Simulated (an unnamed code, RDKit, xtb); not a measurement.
# Isomers of C5H7BF2O, a sample narrowed down, part 2 of 2

A sample of isomers of C5H7BF2O is drawn. Aim: find which of them has the lowest free energy at 298.15 K, then its properties. The sample is small against all isomers, and the most stable one of this formula need not be in it.

xtb, the unnamed code and PySCF; isolated molecules.

**6. After refinement**

```
label     spin  r2SCAN-D4/def2-SVP (kcal/mol)  PBE0-D3(BJ)/def2-SVP, relaxed (kcal/mol)  time
c271b  singlet                            0.0                                       0.0  40 s
c520a  singlet                            1.9                                       1.9  24 s
c841d  singlet                            2.4                                       5.5  40 s
c183a  singlet                           13.8                                      15.8  52 s
c546a  singlet                           17.6                                      17.2  93 s
c263c  singlet                           18.6                                      18.2  55 s
```

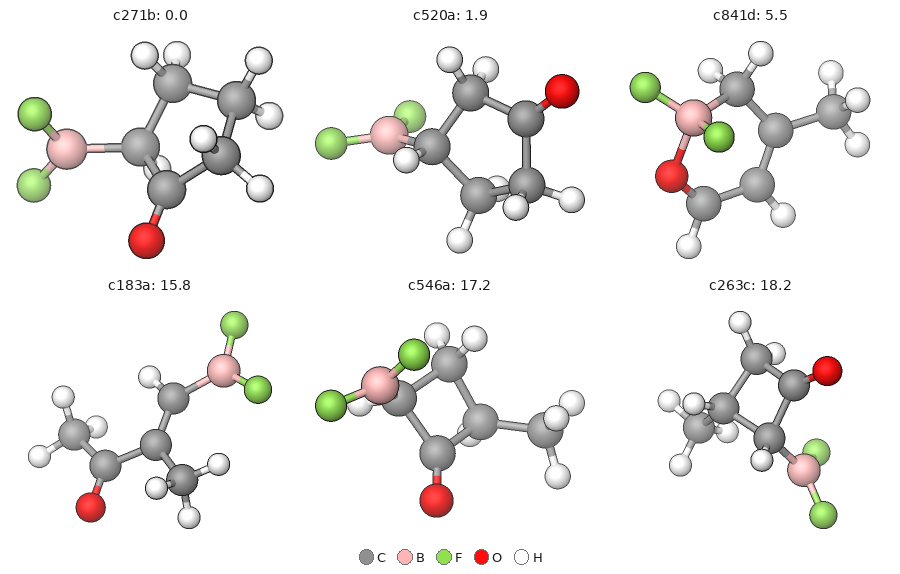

The relaxed structures, with energies at PBE0-D3(BJ)/def2-SVP in kcal/mol.

**7. Are they minima? Harmonic frequencies**

The lowest few in one piece go on as finalists (c183a, c546a, c263c drop out). In this search the thermal terms come from GFN2-xTB at its own nearest minimum. The first, c271b:

The input, start.xyz:

```xyz
16
c271b
C     -0.981503    -2.089031     0.579073
C      0.207251    -2.205705     1.519527
C      1.237114    -1.220362     0.983061
C      0.385410    -0.103428     0.366654
C     -0.786022    -0.837837    -0.293620
B     -2.146947    -0.076030    -0.426510
F     -2.935376    -0.209724    -1.473244
F     -2.558404     0.736109     0.531763
O     -1.922485    -2.834146     0.525866
H      0.531890    -3.252444     1.604337
H     -0.156421    -1.901269     2.517627
H      1.932180    -0.851739     1.750817
H      1.844565    -1.701672     0.198307
H      0.948206     0.525952    -0.337492
H      0.005969     0.559485     1.162201
H     -0.499879    -1.228837    -1.287304
```

Launch:

```console
$ xtb start.xyz --gfn 2 --ohess tight
```

Log, shortened:

```text
* xtb version 6.7.1
[...]
          :  # basis functions                  43          :
[...]
          :  # electrons                        50          :
[...]
          :  Hamiltonian                  GFN2-xTB          :
[...]
          :  net charge                          0          :
          :  unpaired electrons                  0          :
[...]
   *** convergence criteria satisfied after 12 iterations ***
[...]
   *** GEOMETRY OPTIMIZATION CONVERGED AFTER 12 ITERATIONS ***
[...]
   *** convergence criteria satisfied after 3 iterations ***
[...]
         ::                     SUMMARY                     ::
         :::::::::::::::::::::::::::::::::::::::::::::::::::::
         :: total energy             -29.142449631547 Eh    ::
         :: gradient norm              0.000221714720 Eh/a0 ::
         :: HOMO-LUMO gap              3.990480373648 eV    ::
         ::.................................................::
         :: SCC energy               -29.411409923218 Eh    ::
         :: -> isotropic ES            0.078995842980 Eh    ::
         :: -> anisotropic ES         -0.000413799213 Eh    ::
         :: -> anisotropic XC          0.001562944818 Eh    ::
         :: -> dispersion             -0.010782478106 Eh    ::
         :: repulsion energy           0.268960291670 Eh    ::
         :: add. restraining           0.000000000000 Eh    ::
         :: total charge               0.000000000000 e     ::
         :::::::::::::::::::::::::::::::::::::::::::::::::::::
[...]
        25        2.0000           -0.4095167             -11.1435 (HOMO)
        26                         -0.2628690              -7.1530 (LUMO)
[...]
molecular dipole:
                 x           y           z       tot (Debye)
 q only:        1.549       0.312       0.268
   full:        1.613       0.402       0.268       4.281
molecular quadrupole (traceless):
[...]
          | TOTAL ENERGY              -29.142449631554 Eh   |
          | TOTAL ENTHALPY            -29.014249223547 Eh   |
          | TOTAL FREE ENERGY         -29.058086110688 Eh   |
          | GRADIENT NORM               0.000221459260 Eh/α |
[...]
```

**8. Thermal terms of the finalists**

As xtb prints them, at 298.15 K, with its own treatment of low modes:

```
label                   SMILES     spin  lowest mode (cm⁻¹)  zero-point (kcal/mol)  G − E (kcal/mol)
c271b      O=C1CCC[C@@H]1B(F)F  singlet                  35                   74.4              52.9
c520a     O=C1CC[C@H](B(F)F)C1  singlet                  17                   74.2              52.6
c841d  CC1=CC=[O+][B-](F)(F)C1  singlet                  64                   71.9              50.5
```

**9. Energies at the top level**

Each finalist gets a single point at CCSD(T)/def2-SVP + MP2/def2-TZVPP - MP2/def2-SVP.

c271b, CCSD(T)/def2-SVP:

The input, input.yaml:

```yaml
crystal:
  periodic: [false, false, false]
  atoms:
    - {symbol: C, position_ang: [-0.981503, -2.089031, 0.579073]}
    - {symbol: C, position_ang: [0.207251, -2.205705, 1.519527]}
    - {symbol: C, position_ang: [1.237114, -1.220362, 0.983061]}
    - {symbol: C, position_ang: [0.385410, -0.103428, 0.366654]}
    - {symbol: C, position_ang: [-0.786022, -0.837837, -0.293620]}
    - {symbol: B, position_ang: [-2.146947, -0.076030, -0.426510]}
    - {symbol: F, position_ang: [-2.935376, -0.209724, -1.473244]}
    - {symbol: F, position_ang: [-2.558404, 0.736109, 0.531763]}
    - {symbol: O, position_ang: [-1.922485, -2.834146, 0.525866]}
    - {symbol: H, position_ang: [0.531890, -3.252444, 1.604337]}
    - {symbol: H, position_ang: [-0.156421, -1.901269, 2.517627]}
    - {symbol: H, position_ang: [1.932180, -0.851739, 1.750817]}
    - {symbol: H, position_ang: [1.844565, -1.701672, 0.198307]}
    - {symbol: H, position_ang: [0.948206, 0.525952, -0.337492]}
    - {symbol: H, position_ang: [0.005969, 0.559485, 1.162201]}
    - {symbol: H, position_ang: [-0.499879, -1.228837, -1.287304]}
basis:
  gaussian:
    orbitals: def2-SVP
correlation:
  method: ccsd_t
  frozen_orbitals: {O: 1, F: 1, B: 1, H: 0, C: 1}
```

Launch:

```console
$ dft run input.yaml --threads 4 --pin off --max-ram 7830MiB --events-out events.jsonl --progress --plain --runs-dir runs
```

Log, shortened:

```text
Warning: RAYON_NUM_THREADS=4 ignored (pool sized by the plan → 4); use --threads N
Functional definition: HF
  name "HF"
[...]
1617 factors; integrals over basis functions are off by at most 1.2e-3 eV
[...]
mean field -13377.29039775 eV, -491.6063546642 hartree, gradient 8.1e-6 eV, S^2 0.000000; 0 other end points of the search recorded, 0 dependent functions left out
9 core orbitals not correlated: weight in the atoms' cores, before any rotation towards them, 1.000 or more for the frozen orbitals, at most 0.000 for the correlated occupied ones
reference -13377.29039775 eV, -491.6063546642 hartree; 25, 25 occupied and 127, 127 virtual orbitals, 1617 factors
second order -35.41481375 eV of doubles, -0.00000000 eV of singles
cycle   1  -35.84288611 eV  change   -4.3e-1 eV  update   1.4e-1
[...]
cycle  10  -36.91110813 eV  change   -2.0e-5 eV  update   1.7e-5
perturbative correction -1.08847724 eV, -0.0400008009 hartree
Total energy: -13415.28998313 eV, -493.0028136698 hartree
```

Run time: 77 s. Hardware: 4 threads of Arm Neoverse V1, shared host; peak memory 1.9 GiB.

**10. c271b at MP2/def2-TZVPP**

input.yaml: that of step 9 with these lines changed.

```diff
@@ -1 +1,3 @@
+basis:
+  gaussian: {orbitals: def2-TZVPP}
 crystal:
@@ -19,7 +21,3 @@
     - {symbol: H, position_ang: [-0.499879, -1.228837, -1.287304]}
-basis:
-  gaussian:
-    orbitals: def2-SVP
-correlation:
-  method: ccsd_t
-  frozen_orbitals: {O: 1, F: 1, B: 1, H: 0, C: 1}
+total_charge: 0
+correlation: {method: mp2, frozen_orbitals: {O: 1, F: 1, B: 1, H: 0, C: 1}}
```

Launch:

```console
$ dft run input.yaml --threads 4 --pin off --max-ram 7830MiB --events-out events.jsonl --progress --plain --runs-dir runs
```

Log:

```text
Warning: RAYON_NUM_THREADS=4 ignored (pool sized by the plan → 4); use --threads N
[... 2 set-up lines as earlier in the session ...]
  exchange = exact_x
  correlation = 0
2324 factors; integrals over basis functions are off by at most 9.3e-4 eV
mean field evaluation 1: about -13386.2865 eV, gradient 5.4e1 eV
mean field evaluation 2: about -13386.6403 eV, gradient 5.4e1 eV
mean field evaluation 4: about -13392.9282 eV, gradient 6.2e0 eV
mean field evaluation 8: about -13393.0660 eV, gradient 6.1e-1 eV
mean field evaluation 16: about -13393.0687 eV, gradient 5.4e-6 eV
mean field -13393.06873956 eV, -492.1861980308 hartree, gradient 5.4e-6 eV, S^2 0.000000; 0 other end points of the search recorded, 0 dependent functions left out
9 core orbitals not correlated: weight in the atoms' cores, before any rotation towards them, 1.000 or more for the frozen orbitals, at most 0.000 for the correlated occupied ones
reference -13393.06873956 eV, -492.1861980308 hartree; 25, 25 occupied and 343, 343 virtual orbitals, 2324 factors
second order -44.51345675 eV of doubles, -0.00000000 eV of singles
Total energy: -13437.58219630 eV, -493.8220373939 hartree
```

Run time: 13 s. Hardware: 4 threads of Arm Neoverse V1, shared host; peak memory 1.6 GiB.

**11. c520a at CCSD(T)/def2-SVP**

The input, input.yaml:

```yaml
crystal:
  periodic: [false, false, false]
  atoms:
    - {symbol: C, position_ang: [0.192936, -1.891544, 2.295435]}
    - {symbol: C, position_ang: [1.634309, -1.401702, 2.274947]}
    - {symbol: C, position_ang: [1.675060, -0.334219, 1.188008]}
    - {symbol: C, position_ang: [0.601798, -0.790403, 0.167872]}
    - {symbol: C, position_ang: [-0.518221, -1.324548, 1.071567]}
    - {symbol: B, position_ang: [0.138999, 0.357562, -0.785471]}
    - {symbol: F, position_ang: [-0.434891, 1.446016, -0.298463]}
    - {symbol: F, position_ang: [0.295308, 0.315590, -2.096577]}
    - {symbol: O, position_ang: [-0.303176, -2.601814, 3.126849]}
    - {symbol: H, position_ang: [1.949755, -1.075851, 3.276257]}
    - {symbol: H, position_ang: [2.263261, -2.269287, 2.007332]}
    - {symbol: H, position_ang: [2.666547, -0.214955, 0.728348]}
    - {symbol: H, position_ang: [1.390882, 0.644486, 1.609965]}
    - {symbol: H, position_ang: [1.012703, -1.622531, -0.428133]}
    - {symbol: H, position_ang: [-1.164295, -0.503817, 1.433381]}
    - {symbol: H, position_ang: [-1.178101, -2.076563, 0.616241]}
basis:
  gaussian: {orbitals: def2-SVP}
total_charge: 0
correlation: {method: ccsd_t, frozen_orbitals: {O: 1, F: 1, B: 1, H: 0, C: 1}}
```

Launch:

```console
$ dft run input.yaml --threads 4 --pin off --max-ram 7830MiB --events-out events.jsonl --progress --plain --runs-dir runs
```

Log, shortened:

```text
Warning: RAYON_NUM_THREADS=4 ignored (pool sized by the plan → 4); use --threads N
[... 2 set-up lines as earlier in the session ...]
[...]
1617 factors; integrals over basis functions are off by at most 1.5e-3 eV
[...]
mean field -13377.21415704 eV, -491.6035528699 hartree, gradient 1.4e-6 eV, S^2 0.000000; 0 other end points of the search recorded, 0 dependent functions left out
9 core orbitals not correlated: weight in the atoms' cores, before any rotation towards them, 1.000 or more for the frozen orbitals, at most 0.000 for the correlated occupied ones
reference -13377.21415704 eV, -491.6035528699 hartree; 25, 25 occupied and 127, 127 virtual orbitals, 1617 factors
second order -35.39975110 eV of doubles, -0.00000000 eV of singles
cycle   1  -35.83715897 eV  change   -4.4e-1 eV  update   1.4e-1
[...]
cycle   9  -36.90352502 eV  change    1.2e-5 eV  update   5.1e-5
perturbative correction -1.08529276 eV, -0.0398837732 hartree
Total energy: -13415.20297482 eV, -492.9996161735 hartree
```

It took 77 s on 4 threads of Arm Neoverse V1, shared host; peak memory 1.9 GiB.

**12. Putting it together**

Energies in kcal/mol from c271b; G adds the thermal terms to the CCSD(T)/def2-SVP + MP2/def2-TZVPP - MP2/def2-SVP energy. The columns left of the relaxed level are at the tight-binding geometries.

```
label                   SMILES     spin  GFN2-xTB  HF/STO-3G  r2SCAN-D4/def2-SVP  PBE0-D3(BJ)/def2-SVP  HF/def2-SVP  MP2/def2-SVP  CCSD(T)/def2-SVP + MP2/def2-TZVPP - MP2/def2-SVP    G  share at equilibrium     T1
c271b      O=C1CCC[C@@H]1B(F)F  singlet       0.0        0.0                 0.0                   0.0          0.0           0.0                                               0.0  0.0                84.9 %  0.013
c520a     O=C1CC[C@H](B(F)F)C1  singlet       1.4        1.4                 1.9                   1.9          1.8           2.1                                               1.4  1.0                15.0 %  0.013
c841d  CC1=CC=[O+][B-](F)(F)C1  singlet      10.8       38.9                 2.4                   5.5          5.9           9.4                                               6.5  4.0                 0.1 %  0.017
```

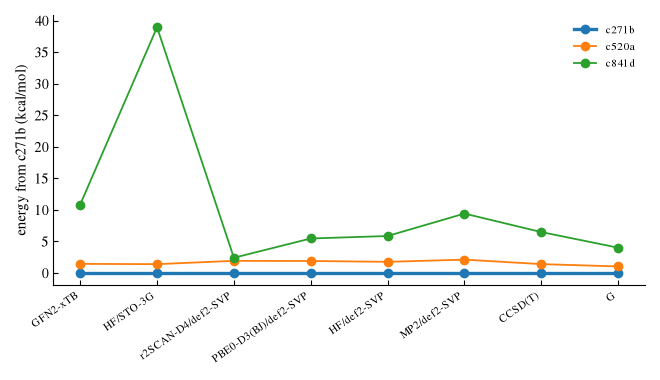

The finalists at each level, measured from c271b.

Lowest found: c271b, `O=C1CCC[C@@H]1B(F)F`, a singlet. Bond lengths: C1–C2 1.520 Å, C2–C3 1.523 Å, C3–C4 1.534 Å, C1–C5 1.538 Å, C4–C5 1.532 Å, C5–B6 1.565 Å, B6–F7 1.317 Å, B6–F8 1.322 Å, C1–O9 1.201 Å, C2–H10 1.099 Å, C2–H11 1.105 Å, C3–H12 1.099 Å, C3–H13 1.103 Å, C4–H14 1.099 Å, C4–H15 1.103 Å, C5–H16 1.106 Å. Some angles: C1–C2–C3 105.1°, C2–C1–C5 108.3°, C2–C1–O9 126.3°, C5–C1–O9 125.4°, C2–C3–C4 103.7°, C3–C4–C5 104.4°, C1–C5–C4 104.0°, C1–C5–B6 109.5°, C4–C5–B6 117.9°, C5–B6–F7 122.6°.

```xyz
16

C    -0.9815   -2.0890    0.5791
C     0.2073   -2.2057    1.5195
C     1.2371   -1.2204    0.9831
C     0.3854   -0.1034    0.3667
C    -0.7860   -0.8378   -0.2936
B    -2.1469   -0.0760   -0.4265
F    -2.9354   -0.2097   -1.4732
F    -2.5584    0.7361    0.5318
O    -1.9225   -2.8341    0.5259
H     0.5319   -3.2524    1.6043
H    -0.1564   -1.9013    2.5176
H     1.9322   -0.8517    1.7508
H     1.8446   -1.7017    0.1983
H     0.9482    0.5260   -0.3375
H     0.0060    0.5595    1.1622
H    -0.4999   -1.2288   -1.2873
```

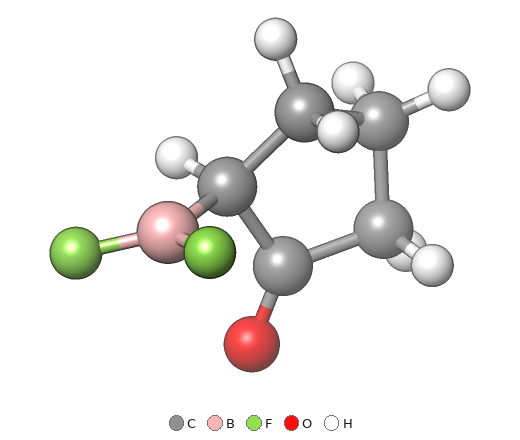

The lowest structure found, seen from a chosen angle (carbon grey, boron pink, fluorine green, oxygen red, hydrogen white).

**13. Outcome**

What follows sums up all 2 parts.

| quantity | value |
| --- | --- |
| lowest structure found | O=C1CCC[C@@H]1B(F)F, singlet |
| next finalist | O=C1CC[C@H](B(F)F)C1, singlet, 1.0 kcal/mol higher in G |
| share at equilibrium, among the finalists | 84.9 % |
| funnel | 46 starts, 36 minima at GFN2-xTB, 18 screening runs, 6 relaxed, 3 ranked |

`O=C1CCC[C@@H]1B(F)F` comes out lowest. Its margin of 1.0 kcal/mol is inside the likely error of CCSD(T)/def2-SVP + MP2/def2-TZVPP - MP2/def2-SVP with harmonic terms (about 1.5 kcal/mol), so the order of the first two is not settled. GFN2-xTB, HF/STO-3G, r2SCAN-D4/def2-SVP, PBE0-D3(BJ)/def2-SVP, HF/def2-SVP and MP2/def2-SVP already put its bonding pattern lowest among the structures in one piece. 5 minima inside the window were never screened. The search is not exhaustive (a finite list of starts, one conformer a finalist), so a lower isomer can't be ruled out. Only 14 drawn patterns were tried, so whole families of isomers are missing, and the result ranks this sample alone. The lowest isomer need not be the one that is made and kept in a bottle, which depends on barriers.
